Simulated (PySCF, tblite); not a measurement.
# CHF3O3S: bond homolysis, part 2 of 3

tblite 0.8.0 and PySCF 2.14.0. Atoms count from 0.

## (10) Single point (CHF₂O₃S radical): M06-2X/def2-TZVP

Geometry: PBE0-D3(BJ)/def2-SVP.

Job settings and geometry (Å):

```
{"job": {"kind": "sp", "xc": "M06-2X", "basis": "def2-TZVP", "grid": 3}, "charge": 0, "multiplicity": 2}
O     -0.960845     1.139088     1.282071
S     -0.723788     0.386475     0.082986
O     -1.100776     0.815955    -1.243483
O     -1.335710    -1.094721     0.315154
C      1.042795     0.053837     0.034841
F      1.583530    -0.268262     1.176265
F      1.421072    -0.733664    -0.939568
H     -1.624132    -1.435245    -0.547316
```

Log:

```text
coarse grid: 40112 points
cycle   1  E = -861.8550362840  dE =  2.073e+00  |g| = 9.373e-01  |ddm| = 2.083e+00
cycle   2  E = -861.4464107514  dE =  4.086e-01  |g| = 1.479e+00  |ddm| = 1.400e+00
cycle   3  E = -862.1850886509  dE = -7.387e-01  |g| = 9.475e-02  |ddm| = 8.001e-01
cycle   4  E = -862.1872559874  dE = -2.167e-03  |g| = 6.907e-02  |ddm| = 8.735e-02
cycle   5  E = -862.1890380488  dE = -1.782e-03  |g| = 1.476e-02  |ddm| = 4.823e-02
cycle   6  E = -862.1892177315  dE = -1.797e-04  |g| = 5.771e-03  |ddm| = 2.105e-02
cycle   7  E = -862.1892647375  dE = -4.701e-05  |g| = 3.737e-03  |ddm| = 1.229e-02
cycle   8  E = -862.1892749946  dE = -1.026e-05  |g| = 1.692e-03  |ddm| = 5.293e-03
cycle   9  E = -862.1892769862  dE = -1.992e-06  |g| = 6.120e-04  |ddm| = 2.201e-03
final grid: 113576 points
cycle  10  E = -862.1895421809  dE = -8.046e-06  |g| = 1.626e-03  |ddm| = 7.073e-03
cycle  11  E = -862.1895420431  dE =  1.378e-07  |g| = 1.863e-03  |ddm| = 1.765e-03
cycle  12  E = -862.1895431109  dE = -1.068e-06  |g| = 3.400e-04  |ddm| = 9.804e-04
cycle  13  E = -862.1895431614  dE = -5.056e-08  |g| = 1.506e-04  |ddm| = 2.842e-04
cycle  14  E = -862.1895431752  dE = -1.379e-08  |g| = 6.329e-05  |ddm| = 1.640e-04
cycle  15  E = -862.1895431780  dE = -2.741e-09  |g| = 2.619e-05  |ddm| = 7.191e-05
converged SCF energy = -862.1895431780
```

Run time: 53 s. Hardware: 1 thread of Arm Neoverse V2, shared host; peak memory 0.92 GiB.

## (11) Optimising the geometry with GFN2-xTB

This step treats CF3O2S radical, labelled `[O][S@@](=O)C(F)(F)F` (the label fixes atoms and charge, not where charge and spin sit).

Job settings and geometry (Å):

```
{"job": {"kind": "relax", "xc": "GFN2-xTB", "basis": "xTB"}, "charge": 0, "multiplicity": 2}
O     -0.940300     1.184000     1.287600
S     -0.735000     0.450700     0.066800
O     -1.100300     0.869600    -1.226900
C      1.086600     0.075800    -0.001700
F      1.739800     1.166200    -0.246000
F      1.481500    -0.420600     1.166500
F      1.304800    -0.825900    -0.944800
```

Log:

```text
step      E/eV     max force
  0    -751.75965    3.364
  1    -751.91499    2.303
  2    -752.01668    1.040
  3    -752.06889    0.413
  4    -752.08022    0.269
  5    -752.08813    0.262
  6    -752.09485    0.275
  7    -752.10027    0.204
  8    -752.10448    0.235
  9    -752.10789    0.201
 10    -752.11009    0.107
 11    -752.11071    0.036
 12    -752.11079    0.023
 13    -752.11082    0.016
 14    -752.11084    0.011
 15    -752.11085    0.007
```

The steps of the relaxation:

| step | energy from step 0 (eV) | largest force (eV/Å) |
| --- | --- | --- |
| 0 | 0.0000 | 3.3638 |
| 1 | -0.1553 | 2.3035 |
| 2 | -0.2570 | 1.0405 |
| 3 | -0.3092 | 0.4134 |
| 4 | -0.3206 | 0.2688 |
| 5 | -0.3285 | 0.2622 |
| 6 | -0.3352 | 0.2750 |
| 7 | -0.3406 | 0.2038 |
| 8 | -0.3448 | 0.2350 |
| 9 | -0.3482 | 0.2012 |
| 10 | -0.3504 | 0.1069 |
| 11 | -0.3511 | 0.0363 |
| 12 | -0.3511 | 0.0228 |
| 13 | -0.3512 | 0.0161 |
| 14 | -0.3512 | 0.0107 |
| 15 | -0.3512 | 0.0070 |

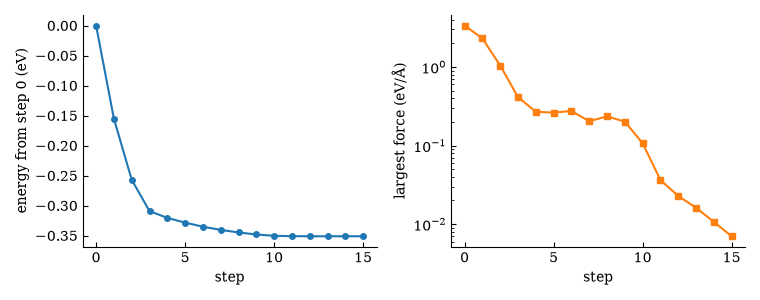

Energy and largest force along the relaxation.

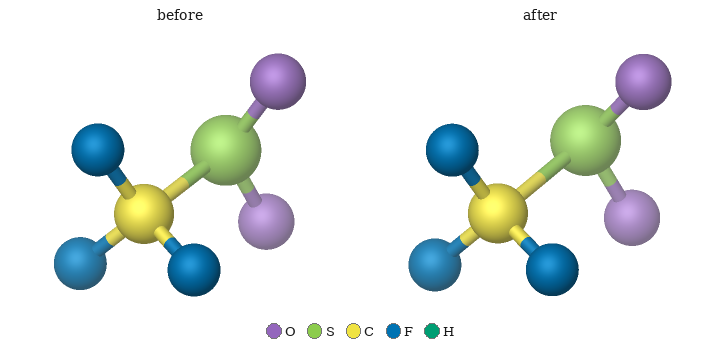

Before and after, at one scale.

Close pairs (by a distance rule), those that changed most:

| bond | before (Å) | after (Å) | change (Å) |
| --- | --- | --- | --- |
| S1–C3 | 1.861 | 2.070 | +0.209 |
| S1–O2 | 1.408 | 1.439 | +0.031 |
| C3–F4 | 1.294 | 1.317 | +0.023 |
| C3–F5 | 1.329 | 1.322 | -0.007 |
| O0–S1 | 1.439 | 1.439 | +0.001 |
| C3–F6 | 1.323 | 1.323 | +0.000 |

The next job starts from the end point, and lists it.

## (12) Infrared spectrum with GFN2-xTB

Job settings and geometry (Å):

```
{"job": {"kind": "ir", "xc": "GFN2-xTB", "basis": "xTB"}, "charge": 0, "multiplicity": 2}
O     -0.994116     1.257985     1.240945
S     -0.882133     0.392928     0.095884
O     -1.153019     0.950742    -1.203085
C      1.154072     0.031992     0.005980
F      1.765672     1.168894    -0.254968
F      1.555902    -0.453033     1.168470
F      1.390747    -0.849605    -0.951657
```

Log:

```text
mode    cm-1     km/mol
  1      30.7      2.51
  2     112.2      2.92
  3     134.8      6.03
  4     201.9      1.70
  5     254.3      2.66
  6     356.1     66.98
  7     459.0      7.50
  8     460.8     13.96
  9     473.6     90.27
 10     601.0     45.04
 11     997.4    342.70
 12    1100.5     53.78
 13    1143.3    125.20
 14    1165.7    322.21
 15    1211.1    463.52
ZPE 52.052  H(298)-E 74.265  G(298)-E -35.129 kJ/mol  S 366.91 J/(mol K)
```

Which atoms move in the most intense modes:

| cm⁻¹ | km/mol | atoms |
| --- | --- | --- |
| 356 | 67.0 | S1 65 %, O0 10 % |
| 474 | 90.3 | O0 34 %, O2 34 %, S1 30 % |
| 601 | 45.0 | C3 37 %, F4 21 %, F5 20 %, F6 20 % |
| 997 | 342.7 | C3 47 %, F6 17 %, F5 17 %, F4 16 % |
| 1100 | 53.8 | O0 37 %, O2 37 %, S1 21 % |
| 1143 | 125.2 | C3 66 %, F6 13 %, F5 13 % |
| 1166 | 322.2 | C3 69 %, F4 20 % |
| 1211 | 463.5 | S1 39 %, O2 27 %, O0 27 % |

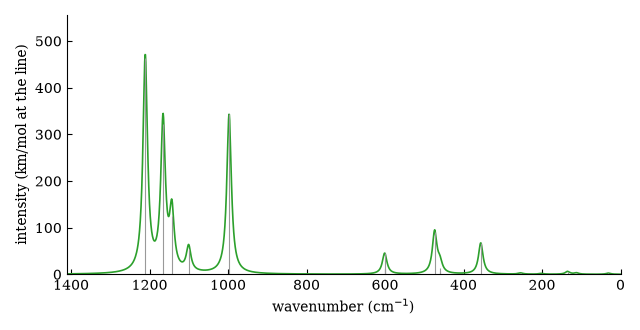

The infrared spectrum from these modes, unscaled. Lines are broadened to a width of 14 cm⁻¹ (Lorentzian).

## (13) Optimising the geometry at PBE0-D3(BJ)/def2-SVP

This step treats CF₃O₂S radical, labelled `[O][S@@](=O)C(F)(F)F` (the label fixes atoms and charge, not where charge and spin sit).

Settings changed since step 12:

```diff
@@ -1,2 +1,2 @@
-{"job": {"kind": "ir", "xc": "GFN2-xTB", "basis": "xTB"}, "charge": 0, "multiplicity": 2}
+{"job": {"xc": "PBE0", "basis": "def2-SVP", "d3": "d3bj", "grid": 1, "kind": "geom"}, "charge": 0, "multiplicity": 2}
 O     -0.994116     1.257985     1.240945
```

Log:

```text
step   0  E = -885.04565889  max force = 0.038005
step   1  E = -885.05028410  max force = 0.016447
step   2  E = -885.05226880  max force = 0.006268
step   3  E = -885.05277088  max force = 0.003655
step   4  E = -885.05288185  max force = 0.001412
step   5  E = -885.05288624  max force = 0.000698
step   6  E = -885.05288735  max force = 0.000340
optimisation converged
```

Run time: 46 s. Hardware: 1 thread of Arm Neoverse V2, shared host.

Along the way:

| step | energy from step 0 (eV) | largest force component (eV/Å) |
| --- | --- | --- |
| 0 | 0.0000 | 1.9543 |
| 1 | -0.1259 | 0.8457 |
| 2 | -0.1799 | 0.3223 |
| 3 | -0.1935 | 0.1879 |
| 4 | -0.1965 | 0.0726 |
| 5 | -0.1967 | 0.0359 |
| 6 | -0.1967 | 0.0175 |

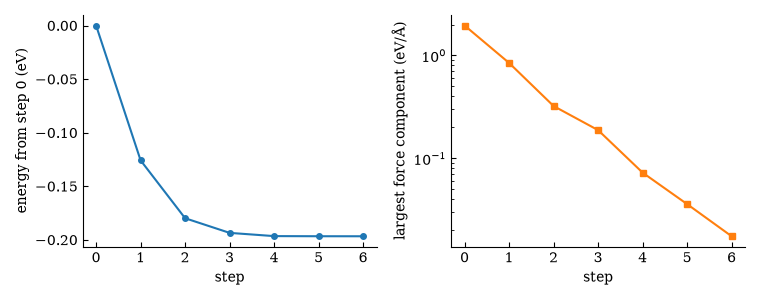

Energy and largest force along the relaxation.

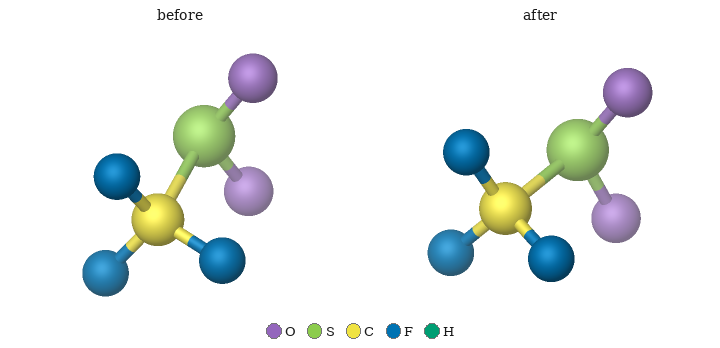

Before and after, at one scale.

Close pairs (by a distance rule), those that changed most:

| bond | before (Å) | after (Å) | change (Å) |
| --- | --- | --- | --- |
| S1–C3 | 2.070 | 1.914 | -0.155 |
| O0–S1 | 1.439 | 1.471 | +0.032 |
| S1–O2 | 1.439 | 1.471 | +0.032 |
| C3–F5 | 1.322 | 1.313 | -0.009 |
| C3–F6 | 1.323 | 1.314 | -0.009 |
| C3–F4 | 1.317 | 1.313 | -0.004 |

The end geometry stands in the next job.

| at the end point | value |
| --- | --- |
| rotational constants (GHz, main isotopes) | 3.468, 1.989, 1.664 |
| dipole moment (D) | 2.01 |
| ⟨S²⟩ | 0.757 |

## (14) Single point (CF₃O₂S radical): M06-2X/def2-TZVP

Geometry: PBE0-D3(BJ)/def2-SVP.

Job settings and geometry (Å):

```
{"job": {"kind": "sp", "xc": "M06-2X", "basis": "def2-TZVP", "grid": 3}, "charge": 0, "multiplicity": 2}
O     -0.795377     1.600079     1.124753
S     -0.723045     0.709139    -0.043503
O     -0.764548     1.201414    -1.428974
C      0.999715    -0.114798     0.091319
F      1.930084     0.786733    -0.121209
F      1.120781    -0.621919     1.296000
F      1.069393    -1.061537    -0.816493
```

Log:

```text
coarse grid: 37760 points
cycle   1  E = -885.8740906997  dE =  1.856e+00  |g| = 9.676e-01  |ddm| = 1.906e+00
cycle   2  E = -885.2301038467  dE =  6.440e-01  |g| = 1.700e+00  |ddm| = 1.445e+00
cycle   3  E = -886.2349541199  dE = -1.005e+00  |g| = 1.057e-01  |ddm| = 9.140e-01
cycle   4  E = -886.2373873888  dE = -2.433e-03  |g| = 8.089e-02  |ddm| = 9.181e-02
cycle   5  E = -886.2395643771  dE = -2.177e-03  |g| = 1.241e-02  |ddm| = 4.032e-02
cycle   6  E = -886.2396806439  dE = -1.163e-04  |g| = 4.980e-03  |ddm| = 1.283e-02
cycle   7  E = -886.2397101692  dE = -2.953e-05  |g| = 4.048e-03  |ddm| = 8.662e-03
cycle   8  E = -886.2397188386  dE = -8.669e-06  |g| = 1.675e-03  |ddm| = 3.533e-03
final grid: 103952 points
cycle   9  E = -886.2399560380  dE = -7.157e-06  |g| = 3.249e-03  |ddm| = 7.196e-03
cycle  10  E = -886.2399484320  dE =  7.606e-06  |g| = 5.772e-03  |ddm| = 4.562e-03
cycle  11  E = -886.2399603380  dE = -1.191e-05  |g| = 5.503e-04  |ddm| = 2.986e-03
cycle  12  E = -886.2399605695  dE = -2.314e-07  |g| = 2.545e-04  |ddm| = 5.458e-04
cycle  13  E = -886.2399607269  dE = -1.574e-07  |g| = 1.488e-04  |ddm| = 6.389e-04
cycle  14  E = -886.2399607908  dE = -6.390e-08  |g| = 6.408e-05  |ddm| = 5.021e-04
cycle  15  E = -886.2399608035  dE = -1.272e-08  |g| = 3.940e-05  |ddm| = 2.608e-04
cycle  16  E = -886.2399608051  dE = -1.606e-09  |g| = 1.412e-05  |ddm| = 8.270e-05
converged SCF energy = -886.2399608051
```

It took 53 s on 1 thread of Arm Neoverse V2, shared host; peak memory 0.91 GiB.

## (15) Geometry optimisation with GFN2-xTB

This step treats HSO₃ radical, labelled `[O][S@](=O)O` (the label fixes atoms and charge, not where charge and spin sit).

Job settings and geometry (Å):

```
{"job": {"kind": "relax", "xc": "GFN2-xTB", "basis": "xTB"}, "charge": 0, "multiplicity": 2}
O     -0.940300     1.184000     1.287600
S     -0.735000     0.450700     0.066800
O     -1.100300     0.869600    -1.226900
O     -1.280200    -1.035600     0.308200
H     -1.529100    -1.428300    -0.521000
```

Log:

```text
step      E/eV     max force
  0    -432.55917    3.434
  1    -432.67194    1.964
  2    -432.71656    0.842
  3    -432.73385    0.387
  4    -432.74151    0.351
  5    -432.74625    0.189
  6    -432.74775    0.113
  7    -432.74891    0.128
  8    -432.74994    0.150
  9    -432.75062    0.100
 10    -432.75089    0.048
 11    -432.75109    0.067
 12    -432.75139    0.077
 13    -432.75176    0.098
 14    -432.75202    0.067
 15    -432.75211    0.022
 16    -432.75214    0.026
 17    -432.75218    0.027
 18    -432.75222    0.026
 19    -432.75225    0.018
 20    -432.75228    0.022
 21    -432.75232    0.028
 22    -432.75237    0.033
 23    -432.75242    0.029
 24    -432.75244    0.012
 25    -432.75244    0.002
```

Along the way:

| step | energy from step 0 (eV) | largest force (eV/Å) |
| --- | --- | --- |
| 0 | 0.0000 | 3.4340 |
| 1 | -0.1128 | 1.9637 |
| 2 | -0.1574 | 0.8423 |
| 3 | -0.1747 | 0.3870 |
| 4 | -0.1823 | 0.3510 |
| 5 | -0.1871 | 0.1894 |
| 6 | -0.1886 | 0.1127 |
| 7 | -0.1897 | 0.1280 |
| 8 | -0.1908 | 0.1504 |
| 9 | -0.1915 | 0.0998 |
| 10 | -0.1917 | 0.0483 |
| 11 | -0.1919 | 0.0670 |
| 12 | -0.1922 | 0.0772 |
| 13 | -0.1926 | 0.0978 |
| 14 | -0.1929 | 0.0672 |
| 15 | -0.1929 | 0.0223 |
| 16 | -0.1930 | 0.0265 |
| 17 | -0.1930 | 0.0274 |
| 18 | -0.1931 | 0.0257 |
| 19 | -0.1931 | 0.0179 |
| 20 | -0.1931 | 0.0220 |
| 21 | -0.1932 | 0.0283 |
| 22 | -0.1932 | 0.0327 |
| 23 | -0.1932 | 0.0290 |
| 24 | -0.1933 | 0.0119 |
| 25 | -0.1933 | 0.0022 |

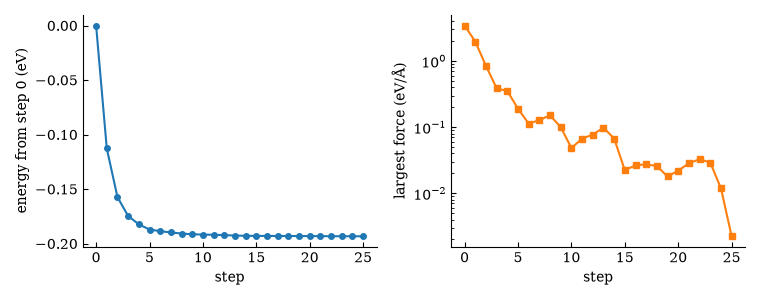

Energy and largest force along the relaxation.

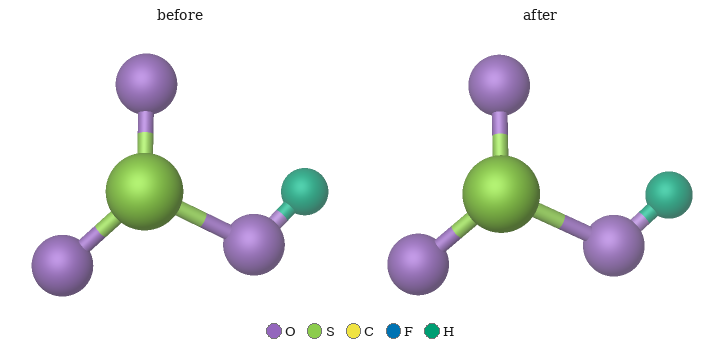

The geometry before (left) and after (right).

Distances of close pairs at the start and the end, largest changes first:

| bond | before (Å) | after (Å) | change (Å) |
| --- | --- | --- | --- |
| S1–O3 | 1.601 | 1.661 | +0.059 |
| S1–O2 | 1.408 | 1.451 | +0.043 |
| O3–H4 | 0.951 | 0.961 | +0.011 |
| O0–S1 | 1.439 | 1.439 | +0.001 |

The final coordinates are the input of the step that follows.

## (16) Harmonic vibrations with GFN2-xTB

Job settings and geometry (Å):

```
{"job": {"kind": "ir", "xc": "GFN2-xTB", "basis": "xTB"}, "charge": 0, "multiplicity": 2}
O     -0.951817     1.220513     1.264879
S     -0.661924     0.453728     0.081609
O     -1.119859     0.934796    -1.208268
O     -1.321751    -1.054809     0.297516
H     -1.529592    -1.513702    -0.521099
```

Log:

```text
mode    cm-1     km/mol
  1     293.6     72.02
  2     364.0     34.68
  3     390.6     56.85
  4     470.0    151.58
  5     680.6    328.10
  6     835.7    109.57
  7    1054.7    138.48
  8    1177.6    332.43
  9    3571.7     61.85
ZPE 52.865  H(298)-E 66.923  G(298)-E -19.968 kJ/mol  S 291.44 J/(mol K)
```

The strongest bands and the atoms that carry them (share of the mass-weighted mode):

| cm⁻¹ | km/mol | atoms |
| --- | --- | --- |
| 294 | 72.0 | H4 52 %, O3 18 %, O2 13 %, O0 11 % |
| 391 | 56.9 | O2 37 %, O3 27 %, O0 17 % |
| 470 | 151.6 | S1 41 %, O2 26 %, O0 24 % |
| 681 | 328.1 | O3 56 %, S1 39 % |
| 836 | 109.6 | H4 83 %, O3 13 % |
| 1055 | 138.5 | O2 49 %, O0 30 %, S1 21 % |
| 1178 | 332.4 | S1 44 %, O0 36 %, O2 19 % |
| 3572 | 61.9 | H4 94 % |

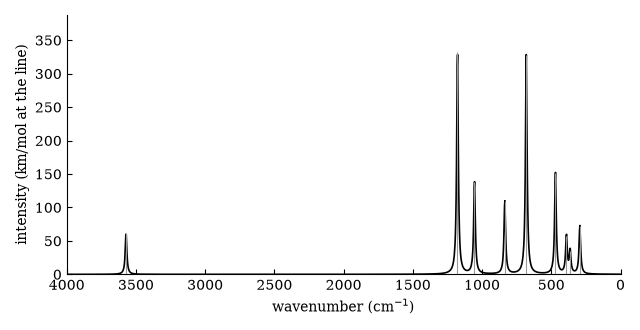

The infrared spectrum from these modes, unscaled. Lines are broadened to a width of 14 cm⁻¹ (Lorentzian).

## (17) Relaxing the molecule at PBE0-D3(BJ)/def2-SVP

This step treats HSO3 radical, labelled `[O][S@](=O)O` (the label fixes atoms and charge, not where charge and spin sit).

Job settings and geometry (Å):

```
{"job": {"xc": "PBE0", "basis": "def2-SVP", "d3": "d3bj", "grid": 1, "kind": "geom"}, "charge": 0, "multiplicity": 2}
O     -0.951817     1.220513     1.264879
S     -0.661924     0.453728     0.081609
O     -1.119859     0.934796    -1.208268
O     -1.321751    -1.054809     0.297516
H     -1.529592    -1.513702    -0.521099
```

Log:

```text
step   0  E = -623.68447582  max force = 0.025571
step   1  E = -623.68220306  max force = 0.033312
step   2  E = -623.68706723  max force = 0.011050
step   3  E = -623.68733927  max force = 0.002677
step   4  E = -623.68738231  max force = 0.000424
step   5  E = -623.68738454  max force = 0.000273
optimisation converged
```

It took 12 s on 1 thread of Arm Neoverse V2, shared host.

Step by step: (the energy doesn't fall at every step)

| step | energy from step 0 (eV) | largest force component (eV/Å) |
| --- | --- | --- |
| 0 | 0.0000 | 1.3149 |
| 1 | 0.0618 | 1.7130 |
| 2 | -0.0705 | 0.5682 |
| 3 | -0.0779 | 0.1377 |
| 4 | -0.0791 | 0.0218 |
| 5 | -0.0792 | 0.0140 |

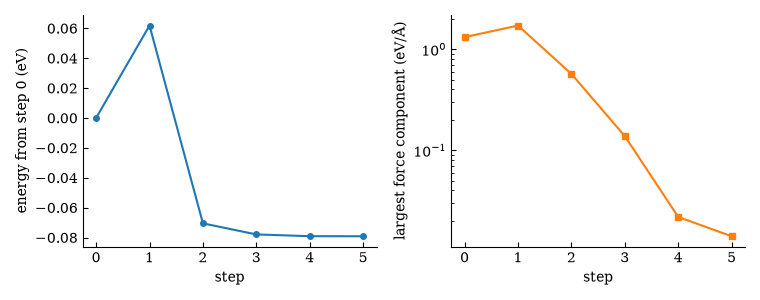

Energy and force, step by step.

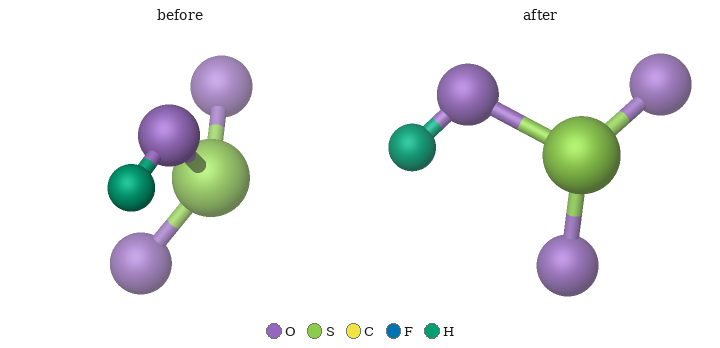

Before and after, at one scale.

Close pairs (by a distance rule), those that changed most:

| bond | before (Å) | after (Å) | change (Å) |
| --- | --- | --- | --- |
| S1–O3 | 1.661 | 1.639 | -0.021 |
| O0–S1 | 1.439 | 1.459 | +0.020 |
| S1–O2 | 1.451 | 1.468 | +0.017 |
| O3–H4 | 0.961 | 0.972 | +0.010 |

Where it ended (Å):

```
O     0.0425    0.2523    1.3109
S    -0.5714   -0.2571    0.0892
O    -0.2587    0.2717   -1.2437
O    -2.1871   -0.0997    0.3159
H    -2.6115   -0.1252   -0.5579
```

| at the end point | value |
| --- | --- |
| point group (found at 0.08 Å tolerance) | C1 |
| rotational constants (GHz, main isotopes) | 9.116, 8.784, 4.775 |
| dipole moment (D) | 2.77 |
| ⟨S²⟩ | 0.756 |

## (18) Geometry optimisation with GFN2-xTB

This step treats CF₃ radical, labelled `F[C](F)F` (the label fixes atoms and charge, not where charge and spin sit).

Job settings and geometry (Å):

```
{"job": {"kind": "relax", "xc": "GFN2-xTB", "basis": "xTB"}, "charge": 0, "multiplicity": 2}
C      1.105300     0.055000     0.013600
F      1.732300     1.178700    -0.280400
F      1.509900    -0.426400     1.178500
F      1.301900    -0.817100    -0.954400
```

Log:

```text
step      E/eV     max force
  0    -442.16714    0.548
  1    -442.17421    0.375
  2    -442.18342    0.074
  3    -442.18361    0.022
  4    -442.18363    0.015
  5    -442.18365    0.015
  6    -442.18366    0.006
```

Relaxation path:

| step | energy from step 0 (eV) | largest force (eV/Å) |
| --- | --- | --- |
| 0 | 0.0000 | 0.5477 |
| 1 | -0.0071 | 0.3748 |
| 2 | -0.0163 | 0.0740 |
| 3 | -0.0165 | 0.0218 |
| 4 | -0.0165 | 0.0154 |
| 5 | -0.0165 | 0.0149 |
| 6 | -0.0165 | 0.0064 |

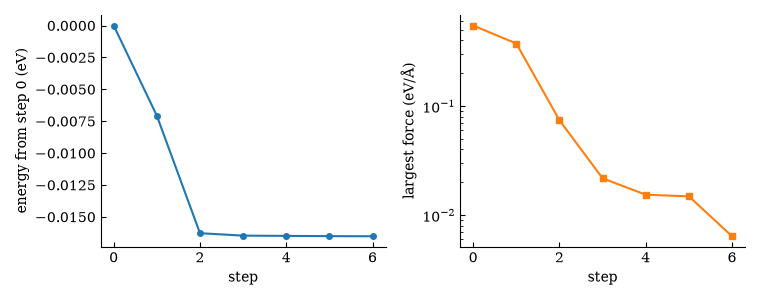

Energy and largest force along the relaxation.

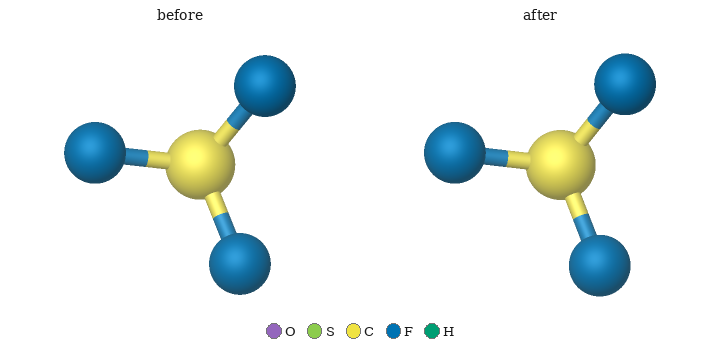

The geometry before (left) and after (right).

Close pairs (by a distance rule), those that changed most:

| bond | before (Å) | after (Å) | change (Å) |
| --- | --- | --- | --- |
| C0–F2 | 1.324 | 1.320 | -0.004 |
| C0–F3 | 1.318 | 1.320 | +0.002 |
| C0–F1 | 1.320 | 1.320 | +0.000 |

The end geometry stands in the next job.

[end of part 2 of 3]
